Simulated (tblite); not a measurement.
# C4H12ClO3Si (charge −1): geometry relaxation (part 1 of 2)

- system: C4H12ClO3Si, charge −1, SMILES CO[SiH-](CCl)(OC)OC
- method: GFN2-xTB geometry optimisation, gas phase (tblite 0.8.0)

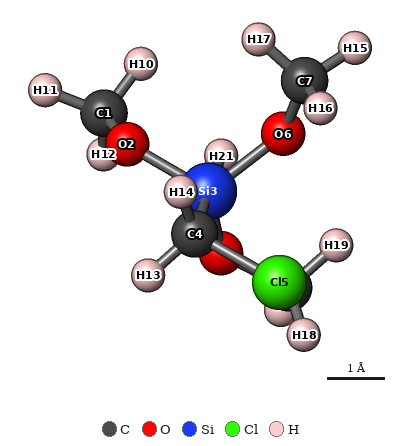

Fig. 1: The input geometry (ball-and-stick view, seen at a tilt; atoms are numbered from 1 in the order of the input).

**Input file**
```
{"job": {"kind": "relax", "xc": "GFN2-xTB", "basis": "xTB"}, "charge": -1, "multiplicity": 1}
C     -2.064100    -0.897200    -1.589300
O     -1.334700    -1.140200    -0.449900
Si     0.069700    -0.371200     0.029700
C      0.703800    -1.384500     1.425200
Cl     2.171800    -0.649100     2.163800
O     -0.220100     1.200900     0.480000
C     -0.822700     1.631300     1.667300
O      1.073100    -0.285500    -1.263000
C      2.138900     0.589100    -1.484000
H     -2.545000     0.111000    -1.548000
H     -2.893700    -1.640300    -1.650900
H     -1.468900    -0.974300    -2.492800
H      0.968300    -2.403200     1.116500
H     -0.027700    -1.509500     2.241500
H     -0.939700     2.736300     1.645400
H     -0.217500     1.370000     2.581400
H     -1.826500     1.189900     1.805300
H      3.024900     0.263000    -0.934300
H      1.867800     1.625100    -1.158800
H      2.372100     0.606300    -2.549000
H     -0.448800     0.498300    -1.103800
```

The first line tells a small driver script what to run in tblite; the rest is the geometry in Å.

Machine: 1 CPU thread, shared host.

Command:
```bash
OMP_NUM_THREADS=1 python <driver script> task.json out
```

**The program's output**
```
step      E/eV     max force
  0    -906.17876    7.038
  1    -907.83166    3.631
  2    -908.88867    2.165
  3    -909.24132    1.479
  4    -909.45526    1.111
  5    -909.61747    0.863
  6    -909.72006    0.512
  7    -909.77684    0.474
  8    -909.82483    0.427
  9    -909.87141    0.451
 10    -909.91932    0.508
 11    -909.96989    0.518
 12    -910.00920    0.446
 13    -910.03623    0.438
 14    -910.05571    0.359
 15    -910.06954    0.295
 16    -910.08004    0.223
 17    -910.08720    0.190
 18    -910.09349    0.189
 19    -910.10290    0.254
 20    -910.11715    0.296
 21    -910.13428    0.294
 22    -910.15067    0.321
 23    -910.16637    0.304
 24    -910.18036    0.262
 25    -910.19022    0.207
 26    -910.19605    0.197
 27    -910.20010    0.184
 28    -910.20515    0.204
 29    -910.21214    0.273
 30    -910.21878    0.234
 31    -910.22286    0.136
 32    -910.22571    0.125
 33    -910.22836    0.110
 34    -910.23119    0.115
 35    -910.23412    0.109
 36    -910.23685    0.128
 37    -910.23978    0.141
 38    -910.24334    0.139
 39    -910.24751    0.188
 40    -910.25149    0.131
 41    -910.25555    0.150
 42    -910.25848    0.157
 43    -910.26163    0.134
 44    -910.26493    0.117
 45    -910.26818    0.170
 46    -910.27120    0.198
 47    -910.27509    0.206
 48    -910.28088    0.194
 49    -910.28855    0.196
 50    -910.29545    0.178
 51    -910.29929    0.162
 52    -910.30174    0.182
 53    -910.30428    0.118
 54    -910.30646    0.084
 55    -910.30830    0.067
 56    -910.31013    0.079
 57    -910.31144    0.065
 58    -910.31223    0.054
 59    -910.31283    0.053
 60    -910.31330    0.054
 61    -910.31386    0.053
 62    -910.31450    0.060
 63    -910.31527    0.061
 64    -910.31622    0.063
 65    -910.31727    0.071
 66    -910.31829    0.066
 67    -910.31918    0.059
 68    -910.31996    0.058
 69    -910.32063    0.055
 70    -910.32117    0.042
 71    -910.32156    0.039
 72    -910.32185    0.036
 73    -910.32209    0.034
 74    -910.32234    0.039
 75    -910.32261    0.035
 76    -910.32292    0.043
 77    -910.32323    0.049
 78    -910.32350    0.038
 79    -910.32375    0.044
 80    -910.32402    0.044
 81    -910.32436    0.055
 82    -910.32474    0.061
 83    -910.32514    0.043
 84    -910.32558    0.046
 85    -910.32612    0.051
 86    -910.32678    0.061
 87    -910.32744    0.060
 88    -910.32803    0.055
 89    -910.32862    0.059
 90    -910.32939    0.066
 91    -910.33038    0.100
 92    -910.33160    0.108
 93    -910.33281    0.084
 94    -910.33396    0.062
 95    -910.33462    0.058
 96    -910.33545    0.052
 97    -910.33587    0.034
 98    -910.33621    0.049
 99    -910.33648    0.038
100    -910.33696    0.038
101    -910.33725    0.039
102    -910.33762    0.046
103    -910.33794    0.052
104    -910.33833    0.057
105    -910.33870    0.045
106    -910.33904    0.036
107    -910.33928    0.033
108    -910.33947    0.028
109    -910.33968    0.044
110    -910.33991    0.034
111    -910.34013    0.034
112    -910.34032    0.038
113    -910.34054    0.038
114    -910.34089    0.047
115    -910.34144    0.059
116    -910.34211    0.061
117    -910.34259    0.060
118    -910.34288    0.037
119    -910.34310    0.033
120    -910.34333    0.039
121    -910.34358    0.034
122    -910.34394    0.038
123    -910.34419    0.034
124    -910.34447    0.050
125    -910.34486    0.058
126    -910.34534    0.051
127    -910.34572    0.048
128    -910.34589    0.045
129    -910.34608    0.027
130    -910.34622    0.023
131    -910.34643    0.031
132    -910.34666    0.043
133    -910.34706    0.048
134    -910.34761    0.055
135    -910.34830    0.049
136    -910.34905    0.055
137    -910.34972    0.060
138    -910.35021    0.051
139    -910.35064    0.056
140    -910.35092    0.040
141    -910.35116    0.034
142    -910.35133    0.033
143    -910.35169    0.028
144    -910.35188    0.029
145    -910.35208    0.031
146    -910.35226    0.031
147    -910.35243    0.032
148    -910.35261    0.035
149    -910.35283    0.042
150    -910.35314    0.050
151    -910.35354    0.050
152    -910.35409    0.051
153    -910.35472    0.047
154    -910.35514    0.041
155    -910.35537    0.027
156    -910.35551    0.034
157    -910.35563    0.022
158    -910.35574    0.018
159    -910.35579    0.018
160    -910.35585    0.014
161    -910.35588    0.012
162    -910.35591    0.013
163    -910.35594    0.015
164    -910.35599    0.017
165    -910.35605    0.016
166    -910.35610    0.014
167    -910.35614    0.015
168    -910.35618    0.014
169    -910.35623    0.016
170    -910.35629    0.015
171    -910.35634    0.016
172    -910.35640    0.020
173    -910.35647    0.025
174    -910.35654    0.021
175    -910.35660    0.021
176    -910.35665    0.020
177    -910.35669    0.017
178    -910.35674    0.018
179    -910.35679    0.017
180    -910.35684    0.016
181    -910.35687    0.014
182    -910.35691    0.016
183    -910.35696    0.016
184    -910.35700    0.015
185    -910.35706    0.018
186    -910.35711    0.017
187    -910.35718    0.016
188    -910.35725    0.016
189    -910.35731    0.016
190    -910.35737    0.030
191    -910.35745    0.025
192    -910.35757    0.026
193    -910.35773    0.017
194    -910.35780    0.018
195    -910.35796    0.021
196    -910.35809    0.022
197    -910.35824    0.021
198    -910.35832    0.015
199    -910.35808    0.097
200    -910.35842    0.025
201    -910.35846    0.014
202    -910.35854    0.010
```

**Trajectory as extended XYZ (Å, eV, eV/Å), 10 of the 203 frames kept, from step=0 to step=202**
```
21
Properties=species:S:1:pos:R:3:forces:R:3 step=0 energy=-906.17876
C    -2.0641   -0.8972   -1.5893   -1.0450   0.0850   0.2290
O    -1.3347   -1.1402   -0.4499   -1.0490  -3.2820   1.5980
Si    0.0697   -0.3712    0.0297   -3.0930   4.1030  -4.8090
C     0.7038   -1.3845    1.4252    0.4320  -1.3390   1.6440
Cl    2.1718   -0.6491    2.1638   -0.3270  -0.2710  -0.1160
O    -0.2201    1.2009    0.4800   -0.2280   1.3360   4.2040
C    -0.8227    1.6313    1.6673    0.6370   0.4130   1.1210
O     1.0731   -0.2855   -1.2630    6.1740  -2.4130  -1.0360
C     2.1389    0.5891   -1.4840   -0.3840  -0.2910   0.4530
H    -2.5450    0.1110   -1.5480    0.4760  -0.4500  -0.1090
H    -2.8937   -1.6403   -1.6509    0.3790   0.0910   0.1680
H    -1.4689   -0.9743   -2.4928    0.2180   0.1340  -0.0640
H     0.9683   -2.4032    1.1165    0.2000   0.2500   0.0480
H    -0.0277   -1.5095    2.2415    0.2840   0.2530  -0.2270
H    -0.9397    2.7363    1.6454    0.1210  -0.4850  -0.0410
H    -0.2175    1.3700    2.5814   -0.3430   0.1790  -0.4280
H    -1.8265    1.1899    1.8053    0.2770  -0.0100  -0.1820
H     3.0249    0.2630   -0.9343    0.2780   0.0980   0.1540
H     1.8678    1.6251   -1.1588   -0.0260  -0.5210  -0.0850
H     2.3721    0.6063   -2.5490   -0.0600  -0.0450  -0.0810
H    -0.4488    0.4983   -1.1038   -2.9190   2.1660  -2.4420
21
Properties=species:S:1:pos:R:3:forces:R:3 step=22 energy=-910.15067
C    -2.1850   -1.0591   -1.5200   -0.0340  -0.0170   0.0330
O    -1.3282   -1.0906   -0.4354    0.0750   0.2180  -0.0570
Si   -0.0157   -0.0269   -0.2689    0.1610   0.0030  -0.0140
C     0.4919   -1.2558    1.2732    0.0160   0.1060  -0.1080
Cl    1.9581   -0.6481    2.0743   -0.0350  -0.1230   0.0910
O    -0.0151    1.3925    0.6644   -0.2410  -0.0420   0.0540
C    -0.7482    1.5886    1.8175   -0.0320   0.0640   0.0660
O     1.4778   -0.4233   -0.9669    0.0600  -0.0010  -0.0380
C     2.3317    0.5523   -1.4507   -0.1660   0.0680   0.0300
H    -2.7548   -0.1183   -1.5795    0.0850  -0.0780   0.0900
H    -2.8837   -1.8918   -1.3965   -0.0810  -0.0110  -0.1260
H    -1.6434   -1.1694   -2.4698   -0.0270  -0.0450   0.1100
H     0.7641   -2.2406    0.8841   -0.0300   0.0510   0.1700
H    -0.2395   -1.3786    2.0796    0.0550   0.0020  -0.1610
H    -0.9752    2.6570    1.9116    0.0700   0.1160  -0.0130
H    -0.2021    1.2838    2.7201    0.0510  -0.0950  -0.0520
H    -1.7097    1.0608    1.7994    0.0660  -0.1470  -0.0490
H     3.3142    0.4378   -0.9596   -0.2000   0.0720  -0.2410
H     1.9285    1.5443   -1.2334    0.1280   0.0760   0.0990
H     2.4364    0.4913   -2.5497    0.1140  -0.2040   0.1970
H    -0.4212    0.8603   -1.4617   -0.0340  -0.0140  -0.0810
21
Properties=species:S:1:pos:R:3:forces:R:3 step=45 energy=-910.26818
C    -2.1744   -1.0505   -1.4886   -0.0200  -0.0070  -0.0300
O    -1.2712   -1.0833   -0.4463    0.0430  -0.0070  -0.1090
Si    0.0313   -0.0055   -0.2958   -0.0620   0.0150  -0.0380
C     0.4429   -1.2020    1.2825   -0.0240   0.0010  -0.0310
Cl    1.8409   -0.7361    2.2723   -0.0090   0.0140   0.0150
O    -0.3350    1.4184    0.5251    0.0280   0.0130   0.0850
C    -0.7727    1.5378    1.8367    0.0720  -0.0310  -0.0670
O     1.6174   -0.3486   -0.8191    0.0000   0.1400   0.0970
C     2.3771    0.5882   -1.4933   -0.0290   0.0050   0.0140
H    -2.7216   -0.0974   -1.5230    0.0280  -0.0660   0.0220
H    -2.8883   -1.8714   -1.3453   -0.0070   0.0520  -0.0430
H    -1.6705   -1.1796   -2.4557   -0.0420  -0.0020   0.0210
H     0.6844   -2.2024    0.9206   -0.0030   0.0020   0.0480
H    -0.3889   -1.2924    1.9850    0.0460  -0.0020  -0.0260
H    -0.9556    2.6010    2.0420   -0.0120  -0.0650  -0.0200
H    -0.0352    1.1680    2.5567    0.0040   0.0260  -0.0260
H    -1.7068    0.9794    1.9840    0.0140   0.0290   0.0190
H     3.4006    0.5706   -1.0986   -0.0120  -0.0500  -0.0190
H     1.9731    1.5960   -1.3560    0.0010  -0.0030  -0.0520
H     2.4109    0.3760   -2.5731   -0.0070  -0.0300   0.0380
H    -0.2776    0.7999   -1.5779   -0.0100  -0.0340   0.1020
21
Properties=species:S:1:pos:R:3:forces:R:3 step=67 energy=-910.31918
C    -2.1271   -1.0433   -1.5452    0.0060  -0.0110  -0.0060
O    -1.1195   -1.2179   -0.6179   -0.0280  -0.0030   0.0130
Si    0.0350   -0.0131   -0.2746    0.0120  -0.0190  -0.0270
C     0.4001   -1.2111    1.3035    0.0240  -0.0190   0.0220
Cl    1.7508   -0.7503    2.3587   -0.0120   0.0110   0.0250
O    -0.5328    1.3484    0.5254   -0.0330  -0.0060  -0.0180
C    -0.7754    1.5242    1.8769   -0.0060   0.0450  -0.0050
O     1.6941   -0.1485   -0.5837    0.0030   0.0130  -0.0070
C     2.3748    0.6055   -1.5170    0.0210  -0.0240  -0.0060
H    -2.5996   -0.0588   -1.4439    0.0110  -0.0260  -0.0040
H    -2.8853   -1.8201   -1.3841    0.0270   0.0160  -0.0330
H    -1.7426   -1.1265   -2.5715   -0.0310  -0.0040   0.0080
H     0.6538   -2.2191    0.9760   -0.0170  -0.0060  -0.0450
H    -0.4648   -1.2929    1.9644    0.0180   0.0160   0.0230
H    -0.9797    2.5888    2.0414   -0.0060   0.0210   0.0520
H     0.0788    1.2337    2.4941   -0.0100   0.0120   0.0030
H    -1.6540    0.9518    2.2074    0.0310  -0.0290  -0.0300
H     3.4353    0.6196   -1.2425    0.0080   0.0050  -0.0060
H     2.0032    1.6362   -1.5557   -0.0060  -0.0390   0.0000
H     2.2785    0.1728   -2.5234   -0.0090   0.0060   0.0000
H    -0.2428    0.7868   -1.5558   -0.0040   0.0420   0.0410
```

Run time: the GFN2-xTB geometry optimisation behind this (21 atoms in its input) took 3.6 s on one thread of Intel Xeon 6975P-C. The machine was shared with other jobs.
